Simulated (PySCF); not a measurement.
# C₃H₁₀GaO₄ (charge −1): geometry relaxation

The run: geometry relaxation of C₃H₁₀GaO₄, charge −1, SMILES C[O][Ga-]([OH])([O]C)[O]C. Method and program: PBE0-D3(BJ)/ma-def2-SVP geometry optimisation, gas phase (PySCF 2.14.0).

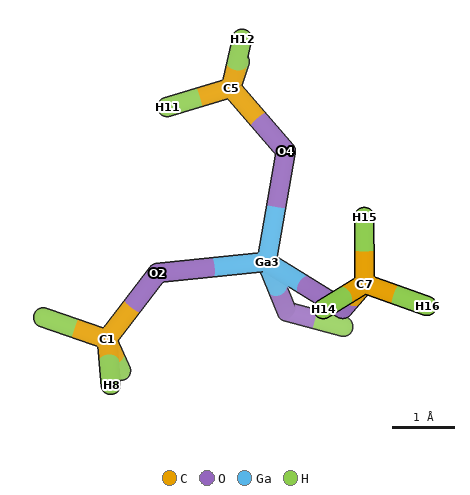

The structure as given in the input (stick view, seen at a tilt; atoms are numbered from 1 in the order of the input). Sticks mark near contacts. Bond lengths as drawn: C–H 1.09 to 1.10 Å, C–O 1.39 Å, Ga–O 1.81 to 1.85 Å and H–O 0.95 Å.

## Input
```
{"job": {"xc": "PBE0", "basis": "ma-def2-SVP", "d3": "d3bj", "grid": 1, "kind": "geom"}, "charge": -1, "multiplicity": 1}
C     -0.633684     2.638956     0.165713
O     -0.065920     1.381569     0.339624
Ga     0.123653     0.041602    -0.916776
O      1.405638    -1.072615    -0.213667
C      2.461559    -0.740798     0.630183
O     -1.342013    -1.036481    -1.240496
C     -1.885533    -2.001259    -0.398755
H     -1.721037     2.618788     0.331940
H     -0.189991     3.328382     0.902754
H     -0.456815     3.048742    -0.835233
H      2.303019     0.207061     1.154164
H      2.581181    -1.534974     1.385263
H      3.404580    -0.664400     0.066977
H     -2.596044    -1.561676     0.316410
H     -1.121976    -2.538417     0.173926
H     -2.432924    -2.734151    -1.013999
O      0.459348     0.753338    -2.545335
H      0.152433     0.128881    -3.199206
```

The first line tells a small driver script what to run in PySCF; the rest is the geometry in Å.

Run on 1 CPU thread, shared host.

Run as:
```bash
OMP_NUM_THREADS=1 python <driver script> task.json out
```

## What the program printed
```
step   0  E = -2344.97687655  max force = 0.019687
step   1  E = -2344.98054745  max force = 0.007567
step   2  E = -2344.98116021  max force = 0.002270
step   3  E = -2344.98130830  max force = 0.003844
step   4  E = -2344.98138889  max force = 0.001297
step   5  E = -2344.98141230  max force = 0.000677
step   6  E = -2344.98142152  max force = 0.000769
step   7  E = -2344.98141908  max force = 0.000521
step   8  E = -2344.98141423  max force = 0.000360
step   9  E = -2344.98141395  max force = 0.000186
step  10  E = -2344.98141444  max force = 0.000186
step  11  E = -2344.98141471  max force = 0.000154
step  12  E = -2344.98141487  max force = 0.000146
optimisation converged
```

## Trajectory as extended XYZ (Å, eV, eV/Å), 13 frames, from step=0 to step=12
```
18
Properties=species:S:1:pos:R:3:forces:R:3 step=0 energy=-63810.07100
C    -0.6337    2.6390    0.1657    0.5153  -1.0124   0.1829
O    -0.0659    1.3816    0.3396   -0.0931   0.2759   0.1086
Ga    0.1236    0.0416   -0.9168   -0.1451  -0.2066   0.7253
O     1.4056   -1.0726   -0.2137    0.3552  -0.1414   0.2801
C     2.4616   -0.7408    0.6302   -0.8969  -0.3336  -0.7048
O    -1.3420   -1.0365   -1.2405   -0.3068  -0.2386   0.0926
C    -1.8855   -2.0013   -0.3988    0.4307   0.7696  -0.7772
H    -1.7210    2.6188    0.3319   -0.4024   0.1201   0.0523
H    -0.1900    3.3284    0.9028   -0.0175   0.3068   0.1117
H    -0.4568    3.0487   -0.8352    0.0384   0.2461  -0.3959
H     2.3030    0.2071    1.1542   -0.0230   0.3998   0.2729
H     2.5812   -1.5350    1.3853    0.1834  -0.1140   0.2579
H     3.4046   -0.6644    0.0670    0.3962   0.0427  -0.0694
H    -2.5960   -1.5617    0.3164   -0.3017   0.0527   0.3135
H    -1.1220   -2.5384    0.1739    0.2908  -0.2870   0.2779
H    -2.4329   -2.7342   -1.0140   -0.1881  -0.2672   0.0226
O     0.4593    0.7533   -2.5453    0.3114   0.5661  -0.4816
H     0.1524    0.1289   -3.1992   -0.1467  -0.1791  -0.2696
18
Properties=species:S:1:pos:R:3:forces:R:3 step=1 energy=-63810.17089
C    -0.6025    2.5493    0.1346   -0.0848   0.2104   0.0465
O    -0.0430    1.3219    0.4004    0.0832  -0.2719  -0.1419
Ga    0.1164    0.0180   -0.9110    0.0612  -0.0220  -0.3188
O     1.3773   -1.1689   -0.2316   -0.3386   0.1646  -0.1943
C     2.3742   -0.7497    0.6172    0.2160  -0.0238   0.1269
O    -1.3944   -1.0107   -1.2755    0.2670   0.2456  -0.0052
C    -1.8291   -1.9501   -0.3701   -0.1671  -0.1756   0.0608
H    -1.7108    2.5539    0.2623    0.0252   0.0155  -0.0165
H    -0.2037    3.3119    0.8415   -0.0410   0.0051  -0.0453
H    -0.4000    2.9236   -0.8921    0.0068  -0.0315   0.0239
H     2.1558    0.2125    1.1275   -0.0225  -0.0408  -0.0232
H     2.5495   -1.5068    1.4158    0.0262   0.0512  -0.0056
H     3.3495   -0.6227    0.0896   -0.0140   0.0154   0.0363
H    -2.5039   -1.5204    0.4075    0.0226  -0.0214   0.0010
H    -1.0061   -2.4665    0.1700   -0.0050   0.0271  -0.0307
H    -2.4178   -2.7385   -0.8920    0.0142   0.0019   0.0672
O     0.4858    0.8435   -2.5516   -0.0219  -0.1847   0.3891
H     0.1489    0.2614   -3.2397   -0.0276   0.0351   0.0296
18
Properties=species:S:1:pos:R:3:forces:R:3 step=2 energy=-63810.18756
C    -0.6680    2.5324    0.0536   -0.0166   0.1111   0.0205
O    -0.0748    1.3271    0.3611   -0.0163   0.0628   0.0520
Ga    0.1313   -0.0044   -0.9023   -0.0127   0.1156  -0.1025
O     1.3851   -1.1389   -0.1804    0.1167  -0.0945   0.0565
C     2.3996   -0.6973    0.6422    0.0530   0.0085   0.0760
O    -1.3600   -1.0407   -1.2392   -0.0893  -0.0763  -0.0295
C    -1.7928   -1.9800   -0.3271   -0.0476  -0.0701   0.0609
H    -1.7784    2.5111    0.1606    0.0279  -0.0203  -0.0119
H    -0.3077    3.3298    0.7425   -0.0146  -0.0250  -0.0225
H    -0.4560    2.8832   -0.9800    0.0002  -0.0438   0.0345
H     2.1677    0.2608    1.1550   -0.0054  -0.0421  -0.0292
H     2.6137   -1.4446    1.4404   -0.0118   0.0282  -0.0359
H     3.3602   -0.5471    0.0951   -0.0375   0.0065  -0.0044
H    -2.4528   -1.5467    0.4615    0.0356  -0.0037  -0.0256
H    -0.9623   -2.4972    0.2017   -0.0273   0.0320  -0.0327
H    -2.3930   -2.7694   -0.8327    0.0196   0.0272   0.0045
O     0.5165    0.8057   -2.5192    0.0203  -0.0552  -0.0583
H     0.1158    0.2812   -3.2195    0.0059   0.0391   0.0476
18
Properties=species:S:1:pos:R:3:forces:R:3 step=3 energy=-63810.19159
C    -0.7207    2.5202   -0.0005    0.0557  -0.0567   0.0263
O    -0.0992    1.3352    0.3400   -0.0313   0.0122  -0.0299
Ga    0.1528   -0.0238   -0.8990   -0.0597  -0.0441   0.1977
O     1.4153   -1.1290   -0.1223    0.0058   0.0530   0.0137
C     2.4210   -0.6338    0.6854   -0.0445  -0.0599  -0.0224
O    -1.3317   -1.0850   -1.2421    0.0041  -0.0136   0.0238
C    -1.7774   -2.0115   -0.3189    0.0572   0.0484  -0.0403
H    -1.8300    2.4695    0.0890   -0.0165  -0.0142  -0.0062
H    -0.3921    3.3388    0.6763    0.0014   0.0092   0.0058
H    -0.4993    2.8509   -1.0367    0.0016  -0.0001  -0.0176
H     2.1517    0.3164    1.1894   -0.0114   0.0170   0.0086
H     2.6736   -1.3644    1.4852    0.0038   0.0023   0.0033
H     3.3657   -0.4485    0.1250    0.0092   0.0173  -0.0177
H    -2.4211   -1.5612    0.4706   -0.0019   0.0139   0.0109
H    -0.9504   -2.5355    0.2040    0.0008  -0.0154   0.0139
H    -2.3925   -2.7919   -0.8164   -0.0086  -0.0035  -0.0140
O     0.5659    0.7540   -2.5146    0.0418   0.0357  -0.1412
H     0.1134    0.2624   -3.2055   -0.0076  -0.0015  -0.0149
18
Properties=species:S:1:pos:R:3:forces:R:3 step=4 energy=-63810.19378
C    -0.7551    2.5120   -0.0486    0.0247  -0.0667   0.0108
O    -0.1306    1.3376    0.3189   -0.0143   0.0260   0.0065
Ga    0.1596   -0.0360   -0.8914   -0.0015  -0.0005   0.0297
O     1.4219   -1.1082   -0.0736    0.0168   0.0204   0.0142
C     2.4212   -0.5844    0.7233   -0.0496  -0.0378  -0.0403
O    -1.3029   -1.1218   -1.2419   -0.0113  -0.0050   0.0146
C    -1.7503   -2.0361   -0.3079    0.0399   0.0373  -0.0484
H    -1.8654    2.4506    0.0218   -0.0153  -0.0003  -0.0048
H    -0.4465    3.3434    0.6215    0.0058   0.0126   0.0099
H    -0.5190    2.8281   -1.0859    0.0048   0.0128  -0.0232
H     2.1269    0.3553    1.2330   -0.0085   0.0205   0.0163
H     2.7057   -1.3092    1.5166    0.0092  -0.0075   0.0118
H     3.3520   -0.3655    0.1521    0.0157   0.0133  -0.0115
H    -2.3767   -1.5724    0.4872   -0.0109   0.0135   0.0166
H    -0.9248   -2.5691    0.2077    0.0108  -0.0208   0.0169
H    -2.3825   -2.8091   -0.7952   -0.0104  -0.0066  -0.0049
O     0.5952    0.7134   -2.5241    0.0055   0.0089   0.0080
H     0.1162    0.2333   -3.2047   -0.0114  -0.0200  -0.0221
18
Properties=species:S:1:pos:R:3:forces:R:3 step=5 energy=-63810.19442
C    -0.7702    2.5021   -0.1072   -0.0248   0.0348   0.0202
O    -0.1467    1.3440    0.3060    0.0172  -0.0295  -0.0161
Ga    0.1638   -0.0473   -0.8794    0.0196   0.0035  -0.0113
O     1.4282   -1.0964   -0.0374   -0.0115  -0.0063  -0.0053
C     2.4183   -0.5448    0.7493    0.0132   0.0048   0.0055
O    -1.2889   -1.1450   -1.2250   -0.0071   0.0060  -0.0053
C    -1.7354   -2.0465   -0.2804   -0.0086  -0.0108  -0.0014
H    -1.8820    2.4320   -0.0660   -0.0015   0.0047  -0.0060
H    -0.4877    3.3527    0.5517   -0.0023  -0.0009  -0.0060
H    -0.5092    2.7970   -1.1456    0.0060  -0.0001  -0.0016
H     2.0970    0.3787    1.2741    0.0003  -0.0028   0.0047
H     2.7422   -1.2669    1.5304    0.0048  -0.0018  -0.0006
H     3.3325   -0.2828    0.1676    0.0001   0.0035   0.0014
H    -2.3407   -1.5689    0.5239   -0.0002   0.0015   0.0018
H    -0.9120   -2.5934    0.2256    0.0022  -0.0042  -0.0009
H    -2.3898   -2.8101   -0.7544   -0.0012   0.0011   0.0064
O     0.6058    0.6718   -2.5255   -0.0090   0.0063   0.0113
H     0.1195    0.1858   -3.1976    0.0027  -0.0099   0.0029
18
Properties=species:S:1:pos:R:3:forces:R:3 step=6 energy=-63810.19467
C    -0.7748    2.5066   -0.1328   -0.0126   0.0092  -0.0197
O    -0.1536    1.3496    0.2876    0.0068   0.0123   0.0194
Ga    0.1626   -0.0545   -0.8782    0.0058  -0.0078  -0.0396
O     1.4271   -1.0915   -0.0213   -0.0114  -0.0125  -0.0127
C     2.4205   -0.5291    0.7530    0.0167   0.0185   0.0241
O    -1.2901   -1.1577   -1.2114    0.0165   0.0158  -0.0062
C    -1.7335   -2.0494   -0.2568   -0.0262  -0.0267   0.0178
H    -1.8871    2.4334   -0.1101    0.0064   0.0030  -0.0006
H    -0.5048    3.3577    0.5306   -0.0005  -0.0068  -0.0013
H    -0.4984    2.8027   -1.1674   -0.0014   0.0015   0.0128
H     2.0889    0.3801    1.2974    0.0057  -0.0115  -0.0018
H     2.7752   -1.2549    1.5175    0.0005   0.0035  -0.0092
H     3.3179   -0.2373    0.1591   -0.0079  -0.0026   0.0010
H    -2.3208   -1.5613    0.5551    0.0070  -0.0034  -0.0048
H    -0.9102   -2.6062    0.2399   -0.0037   0.0071  -0.0095
H    -2.4053   -2.8061   -0.7178    0.0034   0.0046   0.0077
O     0.6055    0.6412   -2.5347   -0.0137  -0.0030   0.0128
H     0.1254    0.1387   -3.1994    0.0085  -0.0013   0.0097
18
Properties=species:S:1:pos:R:3:forces:R:3 step=7 energy=-63810.19460
C    -0.7752    2.5166   -0.1795    0.0072  -0.0004  -0.0172
O    -0.1540    1.3695    0.2691   -0.0005   0.0022  -0.0003
Ga    0.1569   -0.0625   -0.8663    0.0069   0.0238  -0.0229
O     1.4201   -1.0896    0.0057    0.0121  -0.0067  -0.0042
C     2.4330   -0.5166    0.7470   -0.0167   0.0093   0.0205
O    -1.3002   -1.1657   -1.1741   -0.0103  -0.0117  -0.0031
C    -1.7458   -2.0452   -0.2087   -0.0014  -0.0011   0.0160
H    -1.8868    2.4320   -0.1946    0.0056  -0.0027   0.0029
H    -0.5364    3.3739    0.4874   -0.0025  -0.0052  -0.0004
H    -0.4673    2.8096   -1.2061   -0.0044   0.0013   0.0112
H     2.0984    0.3642    1.3347    0.0119  -0.0061  -0.0006
H     2.8464   -1.2535    1.4701    0.0013   0.0057  -0.0091
H     3.2912   -0.1757    0.1224   -0.0083  -0.0064  -0.0072
H    -2.2997   -1.5412    0.6168    0.0061  -0.0050  -0.0052
H    -0.9264   -2.6243    0.2687   -0.0068   0.0081  -0.0088
H    -2.4490   -2.7828   -0.6529    0.0013   0.0022  -0.0014
O     0.5986    0.5961   -2.5390   -0.0067  -0.0121   0.0268
H     0.1409    0.0571   -3.1909    0.0051   0.0050   0.0034
18
Properties=species:S:1:pos:R:3:forces:R:3 step=8 energy=-63810.19447
C    -0.7724    2.5205   -0.1897    0.0070  -0.0084  -0.0032
O    -0.1504    1.3765    0.2664   -0.0084   0.0185   0.0086
Ga    0.1509   -0.0645   -0.8583   -0.0087  -0.0136  -0.0091
O     1.4098   -1.0953    0.0169    0.0073   0.0057   0.0005
C     2.4401   -0.5194    0.7319   -0.0115  -0.0117   0.0082
O    -1.3133   -1.1624   -1.1583    0.0052   0.0014   0.0040
C    -1.7569   -2.0378   -0.1880   -0.0008   0.0045  -0.0008
H    -1.8829    2.4295   -0.2207    0.0008  -0.0030   0.0020
H    -0.5481    3.3777    0.4820   -0.0009  -0.0007   0.0015
H    -0.4520    2.8169   -1.2111   -0.0002   0.0021   0.0003
H     2.1166    0.3508    1.3408    0.0033   0.0025   0.0019
H     2.8839   -1.2606    1.4317    0.0037   0.0040  -0.0028
H     3.2741   -0.1623    0.0844   -0.0028  -0.0018  -0.0082
H    -2.2948   -1.5289    0.6445    0.0010  -0.0012   0.0016
H    -0.9380   -2.6259    0.2782   -0.0001  -0.0004  -0.0008
H    -2.4735   -2.7669   -0.6244   -0.0008  -0.0009  -0.0019
O     0.5980    0.5822   -2.5323    0.0048   0.0003   0.0004
H     0.1537    0.0319   -3.1837    0.0010   0.0027  -0.0021
18
Properties=species:S:1:pos:R:3:forces:R:3 step=9 energy=-63810.19447
C    -0.7752    2.5208   -0.1845   -0.0009  -0.0047   0.0032
O    -0.1525    1.3782    0.2736    0.0004   0.0002  -0.0007
Ga    0.1483   -0.0633   -0.8520   -0.0039  -0.0048   0.0096
O     1.4059   -1.0982    0.0208   -0.0057   0.0038   0.0076
C     2.4471   -0.5248    0.7214    0.0029  -0.0066  -0.0062
O    -1.3180   -1.1569   -1.1541   -0.0015  -0.0004  -0.0001
C    -1.7636   -2.0350   -0.1872    0.0045   0.0048  -0.0024
H    -1.8853    2.4265   -0.2210   -0.0014  -0.0007  -0.0005
H    -0.5571    3.3777    0.4896    0.0003   0.0015   0.0022
H    -0.4507    2.8198   -1.2038    0.0020   0.0007  -0.0027
H     2.1347    0.3444    1.3375   -0.0025   0.0026   0.0014
H     2.9018   -1.2676    1.4122    0.0017  -0.0008   0.0003
H     3.2708   -0.1671    0.0611    0.0002   0.0016  -0.0021
H    -2.2972   -1.5281    0.6491   -0.0012   0.0011   0.0018
H    -0.9460   -2.6286    0.2741    0.0007  -0.0044   0.0018
H    -2.4841   -2.7589   -0.6257   -0.0008   0.0000  -0.0020
O     0.6026    0.5859   -2.5225    0.0054   0.0055  -0.0090
H     0.1634    0.0370   -3.1784   -0.0004   0.0008  -0.0019
18
Properties=species:S:1:pos:R:3:forces:R:3 step=10 energy=-63810.19448
C    -0.7773    2.5197   -0.1800   -0.0021   0.0005   0.0040
O    -0.1542    1.3776    0.2789    0.0019  -0.0014  -0.0016
Ga    0.1477   -0.0622   -0.8486   -0.0009  -0.0036   0.0016
O     1.4040   -1.0998    0.0229   -0.0070   0.0010   0.0096
C     2.4503   -0.5278    0.7168    0.0050  -0.0015  -0.0089
O    -1.3194   -1.1537   -1.1541    0.0002   0.0006  -0.0017
C    -1.7665   -2.0336   -0.1896    0.0031   0.0019  -0.0015
H    -1.8871    2.4237   -0.2195   -0.0014  -0.0001  -0.0009
H    -0.5622    3.3763    0.4955   -0.0001   0.0006   0.0010
H    -0.4504    2.8200   -1.1982    0.0013   0.0001  -0.0008
H     2.1431    0.3421    1.3347   -0.0019   0.0003   0.0008
H     2.9086   -1.2709    1.4048    0.0006  -0.0018   0.0004
H     3.2700   -0.1713    0.0510    0.0010   0.0020   0.0003
H    -2.2988   -1.5280    0.6485   -0.0007   0.0008   0.0006
H    -0.9502   -2.6306    0.2697    0.0001  -0.0027   0.0006
H    -2.4888   -2.7546   -0.6302   -0.0007   0.0004  -0.0006
O     0.6068    0.5907   -2.5169    0.0021   0.0030  -0.0021
H     0.1691    0.0442   -3.1758   -0.0006   0.0000  -0.0010
18
Properties=species:S:1:pos:R:3:forces:R:3 step=11 energy=-63810.19448
C    -0.7782    2.5191   -0.1765   -0.0020   0.0002   0.0010
O    -0.1552    1.3766    0.2815    0.0022  -0.0020  -0.0009
Ga    0.1476   -0.0621   -0.8472    0.0016   0.0014  -0.0017
O     1.4029   -1.1009    0.0243   -0.0066   0.0004   0.0079
C     2.4518   -0.5291    0.7145    0.0055  -0.0001  -0.0060
O    -1.3197   -1.1522   -1.1551   -0.0002  -0.0012  -0.0023
C    -1.7680   -2.0328   -0.1918   -0.0001  -0.0003  -0.0002
H    -1.8880    2.4226   -0.2182   -0.0002   0.0000  -0.0005
H    -0.5648    3.3748    0.5007   -0.0003  -0.0002   0.0008
H    -0.4497    2.8211   -1.1937    0.0005   0.0006   0.0007
H     2.1469    0.3414    1.3328   -0.0008  -0.0009   0.0005
H     2.9117   -1.2721    1.4016    0.0002  -0.0007  -0.0004
H     3.2697   -0.1735    0.0460    0.0001   0.0012   0.0004
H    -2.2996   -1.5276    0.6470    0.0002   0.0003  -0.0001
H    -0.9528   -2.6319    0.2667   -0.0002  -0.0008  -0.0005
H    -2.4915   -2.7519   -0.6335   -0.0004   0.0006   0.0001
O     0.6094    0.5928   -2.5142    0.0005   0.0013   0.0010
H     0.1724    0.0475   -3.1746   -0.0002   0.0002   0.0001
18
Properties=species:S:1:pos:R:3:forces:R:3 step=12 energy=-63810.19449
C    -0.7787    2.5187   -0.1749   -0.0016   0.0004   0.0006
O    -0.1558    1.3761    0.2827    0.0017  -0.0002   0.0001
Ga    0.1477   -0.0619   -0.8465    0.0001   0.0002  -0.0033
O     1.4026   -1.1012    0.0250   -0.0047  -0.0004   0.0075
C     2.4527   -0.5297    0.7135    0.0036   0.0005  -0.0049
O    -1.3198   -1.1515   -1.1558    0.0016  -0.0010  -0.0022
C    -1.7690   -2.0324   -0.1931   -0.0005   0.0004   0.0004
H    -1.8884    2.4219   -0.2178    0.0003  -0.0002  -0.0002
H    -0.5663    3.3739    0.5033   -0.0005  -0.0005   0.0006
H    -0.4493    2.8218   -1.1915    0.0004   0.0005   0.0010
H     2.1489    0.3411    1.3321    0.0000  -0.0011   0.0006
H     2.9132   -1.2727    1.4003    0.0002  -0.0005  -0.0008
H     3.2699   -0.1744    0.0439   -0.0004   0.0007   0.0001
H    -2.3002   -1.5274    0.6460    0.0005  -0.0001  -0.0002
H    -0.9544   -2.6327    0.2651   -0.0002  -0.0004  -0.0009
H    -2.4930   -2.7506   -0.6354   -0.0004   0.0004  -0.0001
O     0.6106    0.5938   -2.5130    0.0001   0.0008   0.0014
H     0.1739    0.0489   -3.1739   -0.0001   0.0005   0.0002
```

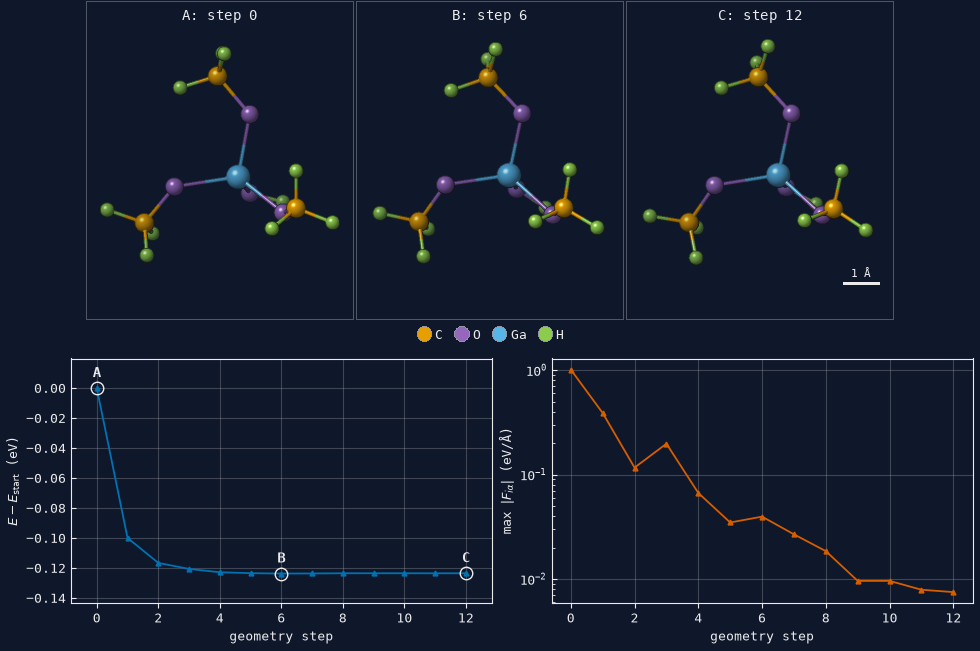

Frames of the relaxation (ball-and-stick view, seen at a tilt) above the curves, on which the letters mark them (steps are counted from 0).

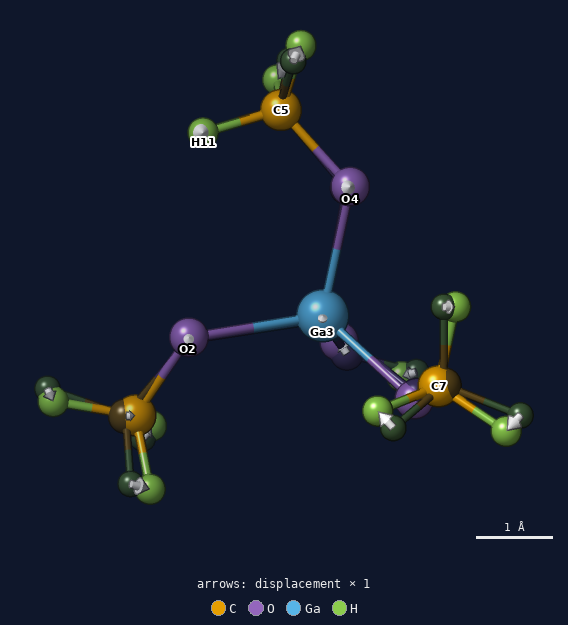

Start (faint) and end (solid) with the displacements as white arrows, at true length (ball-and-stick view, seen at a tilt). The two geometries are laid on each other by the best rigid fit. Over 12 geometry steps the energy falls by 0.123 eV. The largest force component goes from 1 to 0.0075 eV/Å. H13 moves most after the best rigid fit: 0.33 Å. Largest moves by element: H 0.33 Å, O 0.19 Å, C 0.13 Å, Ga 0.08 Å. Distances before and after: Ga3–O17 1.809 → 1.850 Å, C5–H11 1.095 → 1.110 Å, C1–H10 1.096 → 1.111 Å, C1–O2 1.391 → 1.380 Å. Among the angles that change: Ga3–O4–C5 128.1° → 121.3°, Ga3–O6–C7 127.5° → 121.1°, O6–Ga3–O17 102.7° → 104.8°. (Atoms are counted from 1 in the order of the input.)

## Key numbers

```json
{"quantity": "outcome", "value": "converged"}
{"quantity": "total energy", "value": "−2344.981415 hartree"}
{"quantity": "point group", "value": "C1"}
{"quantity": "wall time", "value": "2.7 min"}
{"quantity": "peak memory", "value": "1.2 GiB"}
```

Hardware used: one thread of AMD EPYC 9R45. The machine was shared with other jobs.
